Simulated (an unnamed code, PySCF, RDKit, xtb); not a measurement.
# Isomers of MoHO3F, a sample narrowed down

A sample of isomers of MoHO3F is drawn. Aim: find which of them has the lowest free energy at 298.15 K, then its properties. The sample is small against all isomers, and the most stable one of this formula need not be in it. One structure proposed beforehand is put among the starts (marked given), to see whether the search confirms or beats it.

Plan: many cheap relaxations first (GFN2-xTB), then density-functional screening, relaxation at PBE0-D4/def2-SVP, vibrations and a final energy. The numbers are computed, not measured.

1 further run of the same task is left out (set aside as unsound or not needed).

## 1. Candidates

Isomers were drawn by moving bonds and hydrogen atoms under normal valences; this is a sample, not all of them. O–O, O–halogen and N–halogen bonds and N–N–N chains are not drawn. That gives 1 candidate.

```csv
label,SMILES,spin
c112,[O]=[Mo](=[O])([OH])[F],singlet
```

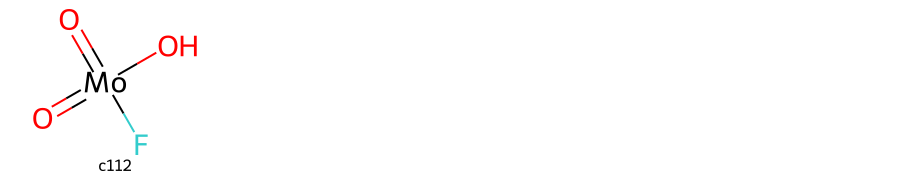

Structural formulas of the candidates.

Candidates are built by distance geometry, with a force field where one applies, in up to four conformers (letters a to d). 6 more come from a given structure, shaken or with two atoms exchanged.

## 2. First filter: tight binding

All 8 starts are relaxed the same way. One of them, c320 (given structure shaken), in full:

The input, start.xyz:

```xyz
6
c320
F      2.234383     0.354028    -0.818808
Mo    -0.083965    -0.692614     0.072408
O      0.595774    -1.157844     1.427849
O     -0.729407    -1.358577    -1.175459
O     -1.164837     1.086111     0.493711
H     -1.531611     1.306211     0.224848
```

On the command line:

```bash
$ xtb start.xyz --gfn 2 --opt
```

The program printed (excerpt; [...] marks lines left out):

```text
* xtb version 6.7.1
[...]
          :  # basis functions                  27          :
[...]
          :  # electrons                        32          :
[...]
          :  Hamiltonian                  GFN2-xTB          :
[...]
          :  net charge                          0          :
          :  unpaired electrons                  0          :
[...]
   *** convergence criteria satisfied after 19 iterations ***
[...]
   *** GEOMETRY OPTIMIZATION CONVERGED AFTER 24 ITERATIONS ***
[...]
   *** convergence criteria satisfied after 3 iterations ***
[...]
         ::                     SUMMARY                     ::
         :::::::::::::::::::::::::::::::::::::::::::::::::::::
         :: total energy             -19.606770070036 Eh    ::
         :: gradient norm              0.000925435812 Eh/a0 ::
         :: HOMO-LUMO gap              4.406216245815 eV    ::
         ::.................................................::
         :: SCC energy               -19.692079451312 Eh    ::
         :: -> isotropic ES            0.152909008954 Eh    ::
         :: -> anisotropic ES          0.005355862888 Eh    ::
         :: -> anisotropic XC          0.003216144971 Eh    ::
         :: -> dispersion             -0.003569254206 Eh    ::
         :: repulsion energy           0.085309381276 Eh    ::
         :: add. restraining           0.000000000000 Eh    ::
         :: total charge              -0.000000000000 e     ::
         :::::::::::::::::::::::::::::::::::::::::::::::::::::
[...]
        16        2.0000           -0.4568713             -12.4321 (HOMO)
        17                         -0.2949458              -8.0259 (LUMO)
[...]
     #   Z          covCN         q      C6AA      α(0)
     1   9          0.736    -0.269    11.974     4.087
     2  42          3.149     1.236   329.289    43.659
     3   8          0.804    -0.461    22.959     6.423
     4   8          0.804    -0.461    22.961     6.423
     5   8          1.609    -0.429    21.444     6.250
     6   1          0.806     0.384     0.516     1.128
[...]
     #   Z sym  total        # sym  WBO       # sym  WBO       # sym  WBO
 ---------------------------------------------------------------------------
     1   9      1.274 --     2      1.100
     2  42      6.787 --     3      2.132     4      2.131     5      1.381
                             1      1.100
     3   8      2.386 --     2      2.132     4      0.111
     4   8      2.386 --     2      2.131     3      0.111
     5   8      2.390 --     2      1.381     6      0.803
     6   1      0.853 --     5      0.803
 ---------------------------------------------------------------------------
[...]
molecular dipole:
                 x           y           z       tot (Debye)
 q only:       -0.955       1.613       0.205
   full:       -0.849       2.417       0.078       6.514
molecular quadrupole (traceless):
[...]
          | TOTAL ENERGY              -19.606770070036 Eh   |
          | GRADIENT NORM               0.000925435812 Eh/α |
          | HOMO-LUMO GAP               4.406216245815 eV   |
           -------------------------------------------------
[...]
```

## 3. The minima found

8 of the 8 relaxations converged; 5 ended on a minimum already found. 3 distinct structures remain:

```csv
label,start,SMILES after,spin,energy (kcal/mol)
c179,altered,[O]=[Mo](=[O])([OH])[F],singlet,0.0
c611,altered,[O]=[Mo](=[O])([OH])[F],triplet,68.2
c531,altered,[O]=[Mo](=[O])([OH])[F],triplet,76.4
```

GFN2-xTB has no spin polarisation, so it can't rank spin states and is rough for open shells.

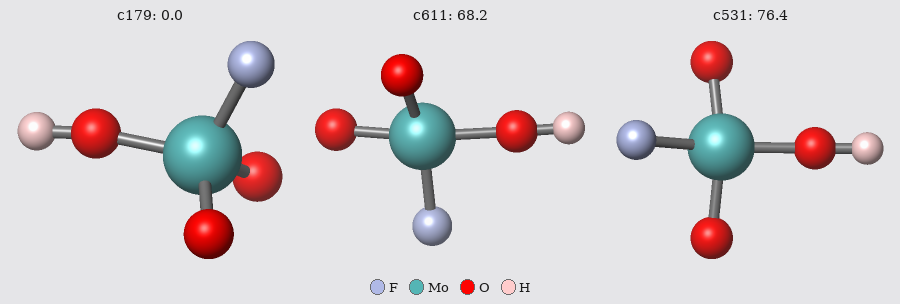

The 3 lowest minima that did not fall apart, with their GFN2-xTB energies in kcal/mol.

## 4. Screening with a density functional

A choice of the minima (the low ones first, few conformers of a pattern, up to a cap) and the lowest that fell apart get a single point at r2SCAN-D4/def2-SVP on the tight-binding geometry, and one at HF/STO-3G for comparison. The first, c179:

The input, input.yaml:

```yaml
crystal:
  periodic: [false, false, false]
  atoms:
    - {symbol: F, position_ang: [1.618634, 0.168827, -0.891538]}
    - {symbol: Mo, position_ang: [0.177971, -0.339816, 0.022835]}
    - {symbol: O, position_ang: [0.699221, -0.876940, 1.479177]}
    - {symbol: O, position_ang: [-0.530119, -1.546306, -0.828039]}
    - {symbol: O, position_ang: [-0.920798, 0.998221, 0.219052]}
    - {symbol: H, position_ang: [-1.624208, 1.632101, 0.406596]}
basis:
  gaussian:
    orbitals: def2-SVP
hamiltonian:
  xc: r2scan
  dispersion: d4
scf:
  lower_state_search: off
output: {orbitals: {seedname: orbitals}}
```

On the command line:

```bash
$ dft run input.yaml --threads 2 --pin off --max-ram 5220MiB --events-out events.jsonl --progress --plain --runs-dir runs
```

The program printed (excerpt; [...] marks lines left out):

```text
Warning: RAYON_NUM_THREADS=2 ignored (pool sized by the plan → 2); use --threads N
Functional definition: r2SCAN
  name "r2SCAN"
[...]
938 factors; their error is unknown
[...]
mean field -10724.65334119 eV, -394.1237408577 hartree, gradient 3.0e-6 eV, S^2 0.000000; 0 other end points of the search recorded, 0 dependent functions left out
reference -10724.65336783 eV, -394.1237418366 hartree; 24, 24 occupied and 68, 68 virtual orbitals, 938 factors
Total energy: -10724.68568163 eV, -394.1249293469 hartree
Checks for a lower state left out: stability, starts, cluster_reference, orbital_swaps, neighbouring_geometries, increment
```

Wall time 1.4 s (2 threads of Arm Neoverse V2, shared host).

Relative energies in kcal/mol, each column from its lowest structure that stays in one piece:

```csv
label,SMILES,spin,GFN2-xTB,HF/STO-3G,r2SCAN-D4/def2-SVP
c179,[O]=[Mo](=[O])([OH])[F],singlet,0.0,0.0,0.0
c531,[O]=[Mo](=[O])([OH])[F],triplet,76.4,71.7,104.7
c611,[O]=[Mo](=[O])([OH])[F],triplet,68.2,78.5,108.2
```

## 5. Refinement at PBE0-D4/def2-SVP

3 candidates are relaxed at PBE0-D4/def2-SVP (chosen among the lowest in one piece, with other spins of them). The first, c179:

Changes to input.yaml since step 4:

```diff
@@ -10,9 +10,5 @@
 basis:
-  gaussian:
-    orbitals: def2-SVP
-hamiltonian:
-  xc: r2scan
-  dispersion: d4
-scf:
-  lower_state_search: off
-output: {orbitals: {seedname: orbitals}}
+  gaussian: {orbitals: def2-SVP}
+hamiltonian: {xc: {name: PBE0}, dispersion: d4}
+scf: {lower_state_search: off}
+relax: {f_tol: 0.003}
```

On the command line:

```bash
$ dft run input.yaml --threads 2 --pin off --max-ram 5220MiB --events-out events.jsonl --progress --plain --runs-dir runs
```

The program printed (excerpt; [...] marks lines left out):

```text
Warning: RAYON_NUM_THREADS=2 ignored (pool sized by the plan → 2); use --threads N
[...]
Functional definition: PBE0
  name "PBE0"
[...]
979 factors; integrals over basis functions are off by at most 1.9e-4 eV
[...]
mean field -10717.70115370 eV, -393.8682526796 hartree, gradient 3.0e-6 eV, S^2 0.000000; 0 other end points of the search recorded, 0 dependent functions left out
[...]
reference -10717.70120724 eV, -393.8682546471 hartree; 24, 24 occupied and 68, 68 virtual orbitals, 979 factors
relax step   1: F+E_penalty+E_count = -10717.82074894 eV  Δ(F+E_penalty+E_count) = +0.000e0 eV  max|allowed force component| = 3.225e0 eV/Å  Δτ_max = 0.0000 Å  (18 SCF iters, accepted)
[...]
relax step   7: F+E_penalty+E_count = -10718.20595961 eV  Δ(F+E_penalty+E_count) = -1.277e-2 eV  max|allowed force component| = 1.760e-1 eV/Å  Δτ_max = 0.0413 Å  (24 SCF iters, accepted)
[...]
relax step  27: F+E_penalty+E_count = -10718.23897177 eV  Δ(F+E_penalty+E_count) = -2.345e-6 eV  max|allowed force component| = 2.827e-3 eV/Å  Δτ_max = 0.0015 Å  (17 SCF iters, accepted)
Total energy: -10718.23902629 eV, -393.8880191327 hartree
Atom 0 at     1.715650     0.211581    -0.887927 Å, force     0.001238     0.000577    -0.000021 eV/Å
Atom 1 at     0.164206    -0.329202    -0.051191 Å, force    -0.001321    -0.000280     0.000676 eV/Å
Atom 2 at     0.499799    -0.801261     1.512140 Å, force    -0.000040     0.000496    -0.001064 eV/Å
Atom 3 at    -0.485103    -1.643082    -0.844997 Å, force    -0.000540     0.000396     0.000438 eV/Å
Atom 4 at    -1.082252     1.043673    -0.039086 Å, force    -0.000523     0.000831     0.002799 eV/Å
Atom 5 at    -1.391599     1.554378     0.719144 Å, force     0.001184    -0.002020    -0.002827 eV/Å
Dipole moment:    -0.229019     0.541588     0.211913 e Å
Checks for a lower state left out: stability, starts, cluster_reference, orbital_swaps, neighbouring_geometries, increment
```

Wall time 40 s (2 threads of Arm Neoverse V2, shared host).

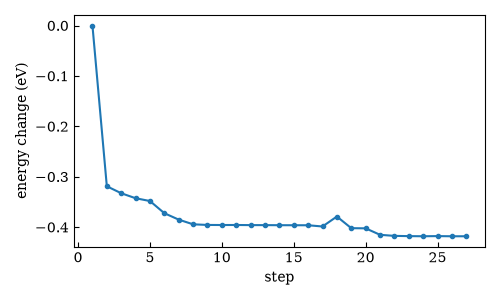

Energy along the run, all evaluated steps.

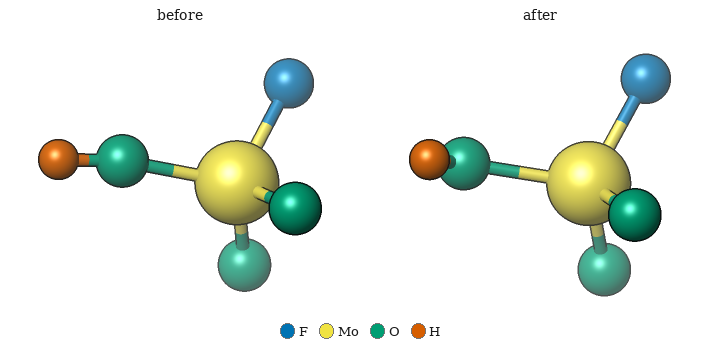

Before and after, at one scale.

After the run. Bond lengths: F1–Mo2 1.844 Å, Mo2–O3 1.667 Å, Mo2–O4 1.667 Å, Mo2–O5 1.854 Å, O5–H6 0.965 Å. Angles: F1–Mo2–O3 109.8°, F1–Mo2–O4 110.1°, F1–Mo2–O5 110.6°, O3–Mo2–O4 107.6°, O3–Mo2–O5 109.8°, O4–Mo2–O5 109.0°, Mo2–O5–H6 127.8°.

## 6. After refinement

```csv
label,spin,r2SCAN-D4/def2-SVP (kcal/mol),"PBE0-D4/def2-SVP, relaxed (kcal/mol)",time
c179,singlet,0.0,0.0,40 s
c611,triplet,108.2,74.0,2.1 min
c531,triplet,104.7,76.6,86 s
```

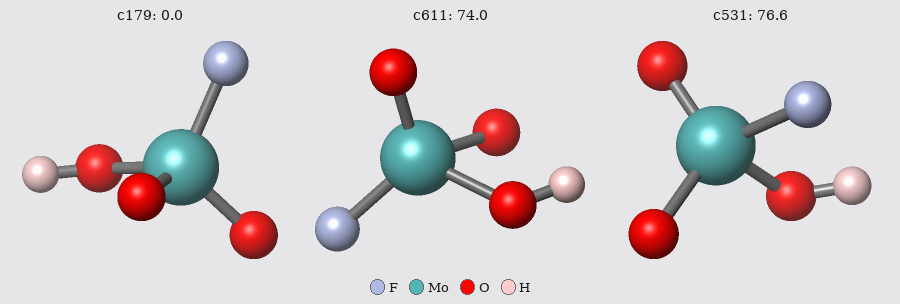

The relaxed structures, with energies at PBE0-D4/def2-SVP in kcal/mol.

## 7. Harmonic analysis of the finalists

The lowest few in one piece go on as finalists. Harmonic vibrations at PBE0-D4/def2-SVP test each finalist and give the zero-point energy and the thermal terms. The first, c179:

The input, input.yaml:

```yaml
crystal:
  periodic: [false, false, false]
  atoms:
    - {symbol: F, position_ang: [1.715650, 0.211581, -0.887927]}
    - {symbol: Mo, position_ang: [0.164206, -0.329202, -0.051191]}
    - {symbol: O, position_ang: [0.499799, -0.801261, 1.512140]}
    - {symbol: O, position_ang: [-0.485103, -1.643082, -0.844997]}
    - {symbol: O, position_ang: [-1.082252, 1.043673, -0.039086]}
    - {symbol: H, position_ang: [-1.391599, 1.554378, 0.719144]}
basis:
  gaussian:
    orbitals: def2-SVP
hamiltonian:
  xc: {name: PBE0}
  dispersion: d4
scf:
  lower_state_search: "off"
phonons: {}
```

On the command line:

```bash
$ dft run input.yaml --threads 2 --pin off --max-ram 5220MiB --events-out events.jsonl --progress --plain --runs-dir runs
```

The program printed (excerpt; [...] marks lines left out):

```text
Warning: RAYON_NUM_THREADS=2 ignored (pool sized by the plan → 2); use --threads N
[... 2 set-up lines as earlier in the session ...]
[...]
978 factors; integrals over basis functions are off by at most 1.8e-4 eV
[...]
mean field -10718.12237474 eV, -393.8837322675 hartree, gradient 2.9e-6 eV, S^2 0.000000; 0 other end points of the search recorded, 0 dependent functions left out
[...]
reference -10718.12242913 eV, -393.8837342663 hartree; 24, 24 occupied and 68, 68 virtual orbitals, 978 factors
[...]
978 factors; integrals over basis functions are off by at most 1.8e-4 eV
mean field -10718.12232946 eV, -393.8837306033 hartree, gradient 1.2e-6 eV, S^2 0.000000; 0 other end points of the search recorded, 0 dependent functions left out
[...]
reference -10718.12238385 eV, -393.8837326022 hartree; 24, 24 occupied and 68, 68 virtual orbitals, 978 factors
[...]
978 factors; integrals over basis functions are off by at most 1.8e-4 eV
[...]
reference -10718.12232599 eV, -393.8837304758 hartree; 24, 24 occupied and 68, 68 virtual orbitals, 978 factors
Total energy: -10718.23904178 eV, -393.8880197019 hartree
Atom 0 at     1.715650     0.211581    -0.887927 Å, force     0.001163     0.000656    -0.000023 eV/Å
Atom 1 at     0.164206    -0.329202    -0.051191 Å, force    -0.001095    -0.000131     0.000725 eV/Å
Atom 2 at     0.499799    -0.801261     1.512140 Å, force    -0.000231     0.000358    -0.001326 eV/Å
Atom 3 at    -0.485103    -1.643082    -0.844997 Å, force    -0.000548     0.000303     0.000673 eV/Å
Atom 4 at    -1.082252     1.043673    -0.039086 Å, force    -0.000491     0.000846     0.002787 eV/Å
Atom 5 at    -1.391599     1.554378     0.719144 Å, force     0.001202    -0.002033    -0.002836 eV/Å
Dipole moment:    -0.229019     0.541588     0.211914 e Å
Vibrations: 194.73 223.54 248.54 270.37 282.63 377.76 573.27 722.32 778.59 1061.76 1085.82 3898.55 cm⁻¹, zero-point energy 0.602431 eV
Checks for a lower state left out: stability, starts, cluster_reference, orbital_swaps, neighbouring_geometries, increment
```

It took 47 s on 2 threads of Arm Neoverse V2, shared host.

## 8. Thermal terms of the finalists

At 298.15 K and 1 atm, ideal gas, rigid rotor and harmonic oscillator:

```csv
label,SMILES,spin,point group,lowest mode (cm⁻¹),zero-point (kcal/mol),G − E (kcal/mol)
c179,[O]=[Mo](=[O])([OH])[F],singlet,C1,195,13.9,-5.6
c611,[O]=[Mo](=[O])([OH])[F],triplet,C1,136,12.8,-7.8
c531,[O]=[Mo](=[O])([OH])[F],triplet,C1,141,12.9,-7.7
```

Chiral structures get −RT ln 2 for their mirror image.

## 9. The final energy

Single points at CCSD(T)/def2-SVP + MP2/def2-TZVPP - MP2/def2-SVP on the refined geometries decide the order.

c179, CCSD(T)/def2-SVP:

The input, input.yaml:

```yaml
crystal:
  periodic: [false, false, false]
  atoms:
    - symbol: F
      position_ang: [1.715650, 0.211581, -0.887927]
    - symbol: Mo
      position_ang: [0.164206, -0.329202, -0.051191]
    - symbol: O
      position_ang: [0.499799, -0.801261, 1.512140]
    - symbol: O
      position_ang: [-0.485103, -1.643082, -0.844997]
    - symbol: O
      position_ang: [-1.082252, 1.043673, -0.039086]
    - symbol: H
      position_ang: [-1.391599, 1.554378, 0.719144]
basis:
  gaussian:
    orbitals: def2-SVP
correlation:
  method: ccsd_t
  frozen_orbitals: {H: 0, F: 1, Mo: 0, O: 1}
```

On the command line:

```bash
$ dft run input.yaml --threads 2 --pin off --max-ram 5220MiB --events-out events.jsonl --progress --plain --runs-dir runs
```

The program printed (excerpt; [...] marks lines left out):

```text
Warning: RAYON_NUM_THREADS=2 ignored (pool sized by the plan → 2); use --threads N
Functional definition: HF
  name "HF"
[...]
892 factors; integrals over basis functions are off by at most 9.0e-4 eV
[...]
mean field -10664.95813787 eV, -391.9299825984 hartree, gradient 1.9e-6 eV, S^2 0.000000; 0 other end points of the search recorded, 0 dependent functions left out
4 core orbitals not correlated: weight in the atoms' cores, before any rotation towards them, 1.000 or more for the frozen orbitals, at most 0.000 for the correlated occupied ones
reference -10664.95813787 eV, -391.9299825984 hartree; 20, 20 occupied and 68, 68 virtual orbitals, 892 factors
second order -33.20066119 eV of doubles, -0.00000000 eV of singles
cycle   1  -28.40611683 eV  change     4.8e0 eV  update   3.4e-1
[...]
cycle  11  -30.92584367 eV  change    1.4e-5 eV  update   3.4e-5
perturbative correction -1.60449753 eV, -0.0589641966 hartree
Total energy: -10697.48847906 eV, -393.1254505874 hartree
```

Wall time 12 s (2 threads of Arm Neoverse V2, shared host).

## 10. c179 at MP2/def2-TZVPP

The input, input.yaml:

```yaml
crystal:
  periodic: [false, false, false]
  atoms:
    - {symbol: F, position_ang: [1.715650, 0.211581, -0.887927]}
    - {symbol: Mo, position_ang: [0.164206, -0.329202, -0.051191]}
    - {symbol: O, position_ang: [0.499799, -0.801261, 1.512140]}
    - {symbol: O, position_ang: [-0.485103, -1.643082, -0.844997]}
    - {symbol: O, position_ang: [-1.082252, 1.043673, -0.039086]}
    - {symbol: H, position_ang: [-1.391599, 1.554378, 0.719144]}
basis:
  gaussian: {orbitals: def2-TZVPP}
correlation: {method: mp2, frozen_orbitals: {H: 0, F: 1, Mo: 0, O: 1}}
```

On the command line:

```bash
$ dft run input.yaml --threads 2 --pin off --max-ram 5220MiB --events-out events.jsonl --progress --plain --runs-dir runs
```

The program printed:

```text
Warning: RAYON_NUM_THREADS=2 ignored (pool sized by the plan → 2); use --threads N
[... 2 set-up lines as earlier in the session ...]
  exchange = exact_x
  correlation = 0
1301 factors; integrals over basis functions are off by at most 7.5e-4 eV
mean field evaluation 1: about -10663.1490 eV, gradient 9.1e1 eV
mean field evaluation 2: about -10663.4295 eV, gradient 9.1e1 eV
mean field evaluation 4: about -10677.0286 eV, gradient 1.4e1 eV
mean field evaluation 8: about -10677.3768 eV, gradient 1.4e0 eV
mean field evaluation 16: about -10677.3824 eV, gradient 2.8e-6 eV
mean field -10677.38240107 eV, -392.3865658495 hartree, gradient 2.7e-6 eV, S^2 0.000000; 0 other end points of the search recorded, 0 dependent functions left out
4 core orbitals not correlated: weight in the atoms' cores, before any rotation towards them, 1.000 or more for the frozen orbitals, at most 0.000 for the correlated occupied ones
reference -10677.38240107 eV, -392.3865658495 hartree; 20, 20 occupied and 170, 170 virtual orbitals, 1301 factors
second order -43.19930824 eV of doubles, -0.00000000 eV of singles
Total energy: -10720.58170930 eV, -393.9741111456 hartree
```

Wall time 3.9 s (2 threads of Arm Neoverse V2, shared host).

## 11. c611 at CCSD(T)/def2-SVP

The input, input.yaml:

```yaml
crystal:
  periodic: [false, false, false]
  atoms:
    - {symbol: F, position_ang: [2.293352, 0.272863, -0.936804]}
    - {symbol: Mo, position_ang: [0.818185, -0.123573, 0.117216]}
    - {symbol: O, position_ang: [1.006052, -0.926216, 1.556629]}
    - {symbol: O, position_ang: [-0.615678, -0.930838, -0.817473]}
    - {symbol: O, position_ang: [-0.520428, 1.192331, 0.215437]}
    - {symbol: H, position_ang: [-1.465958, 0.972992, 0.179480]}
basis:
  gaussian: {orbitals: def2-SVP}
magnetization: {spin_polarized: true, initial_magnetization: 2}
scf: {omitted_lower_state_checks: [cluster_reference]}
correlation: {method: ccsd_t, frozen_orbitals: {H: 0, F: 1, Mo: 0, O: 1}}
```

On the command line:

```bash
$ dft run input.yaml --threads 2 --pin off --max-ram 5220MiB --events-out events.jsonl --progress --plain --runs-dir runs
```

The program printed (excerpt; [...] marks lines left out):

```text
Warning: RAYON_NUM_THREADS=2 ignored (pool sized by the plan → 2); use --threads N
[... 2 set-up lines as earlier in the session ...]
[...]
891 factors; integrals over basis functions are off by at most 9.2e-4 eV
[...]
mean field -10663.73556479 eV, -391.8850538664 hartree, gradient 3.1e-6 eV, S^2 2.058367; 11 other end points of the search recorded, 0 dependent functions left out
4 core orbitals not correlated: weight in the atoms' cores, before any rotation towards them, 1.000 or more for the frozen orbitals, at most 0.000 for the correlated occupied ones
reference -10663.73556479 eV, -391.8850538664 hartree; 21, 19 occupied and 67, 69 virtual orbitals, 891 factors
second order -29.66569272 eV of doubles, -0.00000000 eV of singles
cycle   1  -27.10623632 eV  change     2.6e0 eV  update   2.8e-1
[...]
cycle  25  -28.98738965 eV  change    1.4e-5 eV  update   2.1e-5
perturbative correction -1.29765415 eV, -0.0476879106 hartree
Total energy: -10694.02060860 eV, -392.9980086984 hartree
Checks for a lower state left out: cluster_reference
```

Run time: 83 s. Hardware: 2 threads of Arm Neoverse V2, shared host; peak memory 0.99 GiB.

(Continued in part 2 of 2.)
